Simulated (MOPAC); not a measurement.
# Run report: C2H7AsSi, energy and gradient calculation

- system: C2H7AsSi, SMILES [SiH3]C1C[AsH]1
- method: PM7, closed shell, dispersion built in (MOPAC 23.2.5)

The geometry: force field.

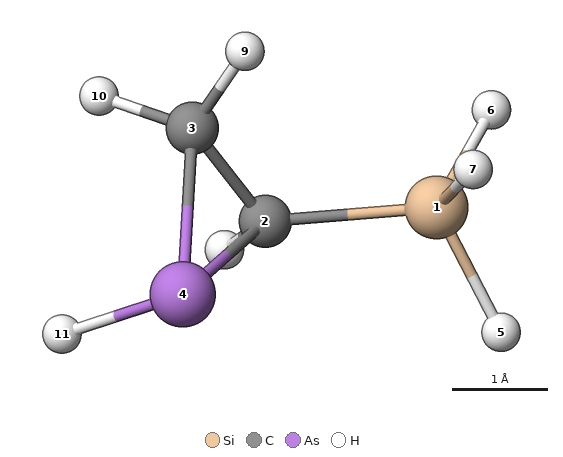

**Figure 1.** The input geometry (ball-and-stick view, seen at a tilt; atoms are numbered from 1 in the order of the input). Bond lengths as drawn: As–C 1.99 to 2.04 Å, As–H 1.61 Å, C–C 1.45 Å, C–H 1.07 to 1.14 Å, C–Si 1.82 Å and H–Si 1.47 to 1.52 Å.

## Input file (job.mop)
```
PM7 1SCF DISP GRADIENTS BONDS AUX(PRECISION=9) THREADS=1
C2H7AsSi, PM7

Si -0.681900 1 1.202200 1 -0.739900 1
C -0.391300 1 -0.350900 1 0.168900 1
C 0.851800 1 -0.376800 1 0.908100 1
As 1.055600 1 -1.452700 1 -0.752500 1
H -1.669200 1 0.973300 1 -1.867100 1
H -1.320500 1 2.241300 1 0.172300 1
H 0.547600 1 1.790800 1 -1.299800 1
H -1.186100 1 -0.903700 1 0.614300 1
H 1.502500 1 0.563800 1 0.930200 1
H 0.859800 1 -0.989300 1 1.871100 1
H 0.497200 1 -2.755200 1 0.015000 1
```

Hardware: 1 thread of Arm Neoverse N1, 98 GiB of memory available, shared host.

Run as:
```bash
mopac job.mop
```

## Output
```
MOPAC v23.2.5
PM7 CALCULATION RESULTS

 *  PM7        - The PM7 Hamiltonian to be used
 *  1SCF       - DO 1 SCF AND THEN STOP
 *  THREADS=1  - MULTI-THREADING NOT USED
 *  AUX        - OUTPUT AUXILIARY INFORMATION
 *  GRADIENTS  - ALL GRADIENTS TO BE PRINTED
 *  DISP       - PRINT DISPERSION AND HYDROGEN BOND ENERGIES
 *  BONDS      - FINAL BOND-ORDER MATRIX TO BE PRINTED
PM7 1SCF DISP GRADIENTS BONDS AUX(PRECISION=9) THREADS=1
 C2H7AsSi, PM7

   ATOM   CHEMICAL          X               Y               Z
  NUMBER   SYMBOL      (ANGSTROMS)     (ANGSTROMS)     (ANGSTROMS)

     1      Si         -0.68190000  *   1.20220000  *  -0.73990000  *
     2       C         -0.39130000  *  -0.35090000  *   0.16890000  *
     3       C          0.85180000  *  -0.37680000  *   0.90810000  *
     4      As          1.05560000  *  -1.45270000  *  -0.75250000  *
     5       H         -1.66920000  *   0.97330000  *  -1.86710000  *
     6       H         -1.32050000  *   2.24130000  *   0.17230000  *
     7       H          0.54760000  *   1.79080000  *  -1.29980000  *
     8       H         -1.18610000  *  -0.90370000  *   0.61430000  *
     9       H          1.50250000  *   0.56380000  *   0.93020000  *
    10       H          0.85980000  *  -0.98930000  *   1.87110000  *
    11       H          0.49720000  *  -2.75520000  *   0.01500000  *

          CARTESIAN COORDINATES

    NO.       ATOM           X           Y           Z

     1        Si         -0.6819      1.2022     -0.7399
     2         C         -0.3913     -0.3509      0.1689
     3         C          0.8518     -0.3768      0.9081
     4        As          1.0556     -1.4527     -0.7525
     5         H         -1.6692      0.9733     -1.8671
     6         H         -1.3205      2.2413      0.1723
     7         H          0.5476      1.7908     -1.2998
     8         H         -1.1861     -0.9037      0.6143
     9         H          1.5025      0.5638      0.9302
    10         H          0.8598     -0.9893      1.8711
    11         H          0.4972     -2.7552      0.0150

           Empirical Formula: C2 H7 Si As  =    11 atoms

      MOLECULAR POINT GROUP   :   C1

      RHF CALCULATION, NO. OF DOUBLY OCCUPIED LEVELS = 12

 -------------------------------------------------------------------------------
 PM7 1SCF DISP GRADIENTS BONDS AUX(PRECISION=9) THREADS=1
 C2H7AsSi, PM7

     1SCF WAS SPECIFIED, SO BFGS WAS NOT USED
     SCF FIELD WAS ACHIEVED

                              PM7 CALCULATION

          FINAL HEAT OF FORMATION =         46.66088 KCAL/MOL =     195.22914 KJ/MOL

          TOTAL ENERGY            =     -13091.82681 KCAL/MOL = ELECTRONIC ENERGY + CORE-CORE REPULSION
          ENERGY OF ATOMS         =      13138.68740 KCAL/MOL
                              SUM =         46.86059 KCAL/MOL
          DISPERSION ENERGY       =         -0.19971 KCAL/MOL
                              SUM =         46.66088 KCAL/MOL = FINAL HEAT OF FORMATION

          TOTAL ENERGY            =       -567.71534 EV
          ELECTRONIC ENERGY       =      -1955.04673 EV
          CORE-CORE REPULSION     =       1387.33139 EV
          COSMO AREA              =        134.82 SQUARE ANGSTROMS
          COSMO VOLUME            =        130.93 CUBIC ANGSTROMS

          GRADIENT NORM           =        124.29308          =       37.47577 PER ATOM
          IONIZATION POTENTIAL    =          9.570060 EV
          HOMO LUMO ENERGIES (EV) =         -9.570 -1.159
          NO. OF FILLED LEVELS    =         12
          MOLECULAR WEIGHT        =        134.0844         POINT GROUP:  C1

          MOLECULAR DIMENSIONS (Angstroms)

            Atom       Atom       Distance
            H    11    H     6     5.31919
            H     5    H    10     4.18046
            H     8    H     7     3.13250

          SCF CALCULATIONS        =          1

          WALL-CLOCK TIME         =      0.020 SECONDS
          COMPUTATION TIME        =      0.019 SECONDS

          LARGEST ATOMIC GRADIENTS

          Atom     Label                     Cartesian Gradients           Cartesian Coordinates       |Gradient|
                                           X          Y          Z        X          Y          Z

             3       C                 -63.028     -4.571    -41.854    0.85180   -0.37680    0.90810     75.797
             1      Si                  36.343    -20.592     10.966   -0.68190    1.20220   -0.73990     43.186
             2       C                   9.296    -13.664     35.677   -0.39130   -0.35090    0.16890     39.319
             4      As                  17.472     33.332     -7.723    1.05560   -1.45270   -0.75250     38.417
             8       H                  32.048      5.072     -6.537   -1.18610   -0.90370    0.61430     33.099
            11       H                 -15.569    -11.914     21.031    0.49720   -2.75520    0.01500     28.752
             9       H                   9.255     20.287    -18.070    1.50250    0.56380    0.93020     28.701
            10       H                  -4.733    -24.454     11.152    0.85980   -0.98930    1.87110     27.291
             6       H                 -11.818     18.109     15.452   -1.32050    2.24130    0.17230     26.578
             5       H                 -15.722     -4.070    -17.330   -1.66920    0.97330   -1.86710     23.750

       FINAL  POINT  AND  DERIVATIVES

   PARAMETER     ATOM    TYPE            VALUE        GRADIENT
      1          1 Si    CARTESIAN X    -0.681900     36.342746  KCAL/ANGSTROM
      2          1 Si    CARTESIAN Y     1.202200    -20.591604  KCAL/ANGSTROM
      3          1 Si    CARTESIAN Z    -0.739900     10.966101  KCAL/ANGSTROM
      4          2  C    CARTESIAN X    -0.391300      9.296400  KCAL/ANGSTROM
      5          2  C    CARTESIAN Y    -0.350900    -13.663867  KCAL/ANGSTROM
      6          2  C    CARTESIAN Z     0.168900     35.677398  KCAL/ANGSTROM
      7          3  C    CARTESIAN X     0.851800    -63.028499  KCAL/ANGSTROM
      8          3  C    CARTESIAN Y    -0.376800     -4.571093  KCAL/ANGSTROM
      9          3  C    CARTESIAN Z     0.908100    -41.853933  KCAL/ANGSTROM
     10          4 As    CARTESIAN X     1.055600     17.471929  KCAL/ANGSTROM
     11          4 As    CARTESIAN Y    -1.452700     33.331600  KCAL/ANGSTROM
     12          4 As    CARTESIAN Z    -0.752500     -7.722608  KCAL/ANGSTROM
     13          5  H    CARTESIAN X    -1.669200    -15.722137  KCAL/ANGSTROM
     14          5  H    CARTESIAN Y     0.973300     -4.069716  KCAL/ANGSTROM
     15          5  H    CARTESIAN Z    -1.867100    -17.329506  KCAL/ANGSTROM
     16          6  H    CARTESIAN X    -1.320500    -11.818372  KCAL/ANGSTROM
     17          6  H    CARTESIAN Y     2.241300     18.109431  KCAL/ANGSTROM
     18          6  H    CARTESIAN Z     0.172300     15.451645  KCAL/ANGSTROM
     19          7  H    CARTESIAN X     0.547600      6.456947  KCAL/ANGSTROM
     20          7  H    CARTESIAN Y     1.790800      2.465404  KCAL/ANGSTROM
     21          7  H    CARTESIAN Z    -1.299800     -2.766027  KCAL/ANGSTROM
     22          8  H    CARTESIAN X    -1.186100     32.047886  KCAL/ANGSTROM
     23          8  H    CARTESIAN Y    -0.903700      5.071636  KCAL/ANGSTROM
     24          8  H    CARTESIAN Z     0.614300     -6.537227  KCAL/ANGSTROM
     25          9  H    CARTESIAN X     1.502500      9.254729  KCAL/ANGSTROM
     26          9  H    CARTESIAN Y     0.563800     20.287117  KCAL/ANGSTROM
     27          9  H    CARTESIAN Z     0.930200    -18.069530  KCAL/ANGSTROM
     28         10  H    CARTESIAN X     0.859800     -4.732952  KCAL/ANGSTROM
     29         10  H    CARTESIAN Y    -0.989300    -24.454462  KCAL/ANGSTROM
     30         10  H    CARTESIAN Z     1.871100     11.152244  KCAL/ANGSTROM
     31         11  H    CARTESIAN X     0.497200    -15.568678  KCAL/ANGSTROM
     32         11  H    CARTESIAN Y    -2.755200    -11.914447  KCAL/ANGSTROM
     33         11  H    CARTESIAN Z     0.015000     21.031443  KCAL/ANGSTROM

   ATOM   CHEMICAL          X               Y               Z
  NUMBER   SYMBOL      (ANGSTROMS)     (ANGSTROMS)     (ANGSTROMS)

     1      Si         -0.68190000  *   1.20220000  *  -0.73990000  *
     2       C         -0.39130000  *  -0.35090000  *   0.16890000  *
     3       C          0.85180000  *  -0.37680000  *   0.90810000  *
     4      As          1.05560000  *  -1.45270000  *  -0.75250000  *
     5       H         -1.66920000  *   0.97330000  *  -1.86710000  *
     6       H         -1.32050000  *   2.24130000  *   0.17230000  *
     7       H          0.54760000  *   1.79080000  *  -1.29980000  *
     8       H         -1.18610000  *  -0.90370000  *   0.61430000  *
     9       H          1.50250000  *   0.56380000  *   0.93020000  *
    10       H          0.85980000  *  -0.98930000  *   1.87110000  *
    11       H          0.49720000  *  -2.75520000  *   0.01500000  *

                             CARTESIAN COORDINATES

   1   Si       -0.681900000     1.202200000    -0.739900000
   2    C       -0.391300000    -0.350900000     0.168900000
   3    C        0.851800000    -0.376800000     0.908100000
   4   As        1.055600000    -1.452700000    -0.752500000
   5    H       -1.669200000     0.973300000    -1.867100000
   6    H       -1.320500000     2.241300000     0.172300000
   7    H        0.547600000     1.790800000    -1.299800000
   8    H       -1.186100000    -0.903700000     0.614300000
   9    H        1.502500000     0.563800000     0.930200000
  10    H        0.859800000    -0.989300000     1.871100000
  11    H        0.497200000    -2.755200000     0.015000000

           Empirical Formula: C2 H7 Si As  =    11 atoms

      MOLECULAR POINT GROUP   :   C1

                  EIGENVALUES
 -28.66571 -20.24736 -18.13776 -16.53578 -15.48231 -13.44226 -12.74737 -12.19926
 -11.63552 -11.51222 -10.10004  -9.57006  -1.15927  -1.00558  -0.71417  -0.68651
  -0.63134   1.18722   1.79965   2.17354   2.50325   2.63879   3.67904   4.58892
   5.37975   5.91377   6.46764   8.18000  21.29961  21.35403  22.15269  22.19726
  22.58255

              NET ATOMIC CHARGES AND DIPOLE CONTRIBUTIONS

  ATOM NO.   TYPE          CHARGE      No. of ELECS.   s-Pop       p-Pop       d-Pop
    1         Si           0.034895        3.9651     0.89145     2.92580     0.14785
    2          C          -0.382521        4.3825     1.03556     3.34696
    3          C          -0.347388        4.3474     1.03603     3.31136
    4         As          -0.025936        5.0259     1.74572     2.99759     0.28263
    5          H           0.036729        0.9633     0.96327
    6          H           0.038879        0.9611     0.96112
    7          H           0.029616        0.9704     0.97038
    8          H           0.179994        0.8200     0.82001
    9          H           0.176094        0.8239     0.82391
   10          H           0.173804        0.8262     0.82620
   11          H           0.085834        0.9142     0.91417
 DIPOLE           X         Y         Z       TOTAL
 POINT-CHG.    -0.243     0.235     0.548     0.644
 HYBRID         0.427    -1.054     0.228     1.160
 SUM            0.184    -0.820     0.776     1.144

          ATOMIC ORBITAL ELECTRON POPULATIONS

     Atom    s        px        py        pz      x^2-y^2     xz        z^2       yz        xy
    1 Si   0.89145   1.03633   0.89519   0.99428   0.02724   0.03689   0.01413   0.03819   0.03140
    2  C   1.03556   1.05388   1.18212   1.11097
    3  C   1.03603   1.06923   1.14442   1.09771
    4 As   1.74572   1.02466   0.89189   1.08103   0.06375   0.02452   0.07243   0.06397   0.05796
    5  H   0.96327
    6  H   0.96112
    7  H   0.97038
    8  H   0.82001
    9  H   0.82391
   10  H   0.82620
   11  H   0.91417

          BONDING CONTRIBUTION OF EACH M.O.

  2.1830  1.9764  1.9817  1.5465  1.9600  1.8715  1.9357  1.9594  1.9458  1.9495
  0.7083  1.7607 -0.0949 -0.0730 -0.0502 -0.0083 -0.0312 -2.1089 -1.7554 -1.6978
 -1.8774 -1.8800 -1.9752 -1.9196 -1.9290 -1.9229 -1.9154 -1.8842 -0.0374 -0.0366
 -0.2012 -0.1888 -0.1912

            (VALENCIES)   BOND ORDERS

     1 Si     (4.069)     2  C 1.006     5  H 0.987     6  H 0.986     7  H 0.984     4 As 0.051     3  C 0.028
                          8  H 0.015

     2  C     (3.913)     3  C 1.016     1 Si 1.006     8  H 0.940     4 As 0.936

     3  C     (3.930)     2  C 1.016     4 As 0.973    10  H 0.958     9  H 0.948     1 Si 0.028

     4 As     (2.971)    11  H 0.981     3  C 0.973     2  C 0.936     1 Si 0.051

     5  H     (0.999)     1 Si 0.987

     6  H     (0.998)     1 Si 0.986

     7  H     (0.999)     1 Si 0.984

     8  H     (0.968)     2  C 0.940     1 Si 0.015

     9  H     (0.969)     3  C 0.948

    10  H     (0.970)     3  C 0.958

    11  H     (0.993)     4 As 0.981

 *                    *
 * JOB ENDED NORMALLY *
 *                    *

 TOTAL JOB TIME:             0.03 SECONDS

 == MOPAC DONE ==
```

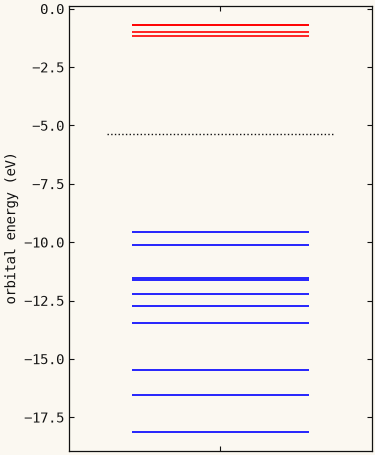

**Figure 2.** Orbital energies near the frontier; the dotted line parts filled from empty levels, and levels within 0.02 eV of each other stand side by side. Highest filled −9.57 eV, lowest empty −1.16 eV, 8.41 eV apart.

## Results in brief

| quantity | value |
| --- | --- |
| outcome | converged |
| total energy | −20.863154 hartree |
| dispersion energy | −0.000318 hartree |
| heat of formation | 46.66 kcal/mol |
| basis functions | 33 |
| largest force | 3.287 eV/Å |
| HOMO | −9.57 eV |
| LUMO | −1.16 eV |
| dipole moment | 1.14 D |
| peak memory | 0.11 GiB |

## Notes

MOPAC's energies along a path are heats of formation.
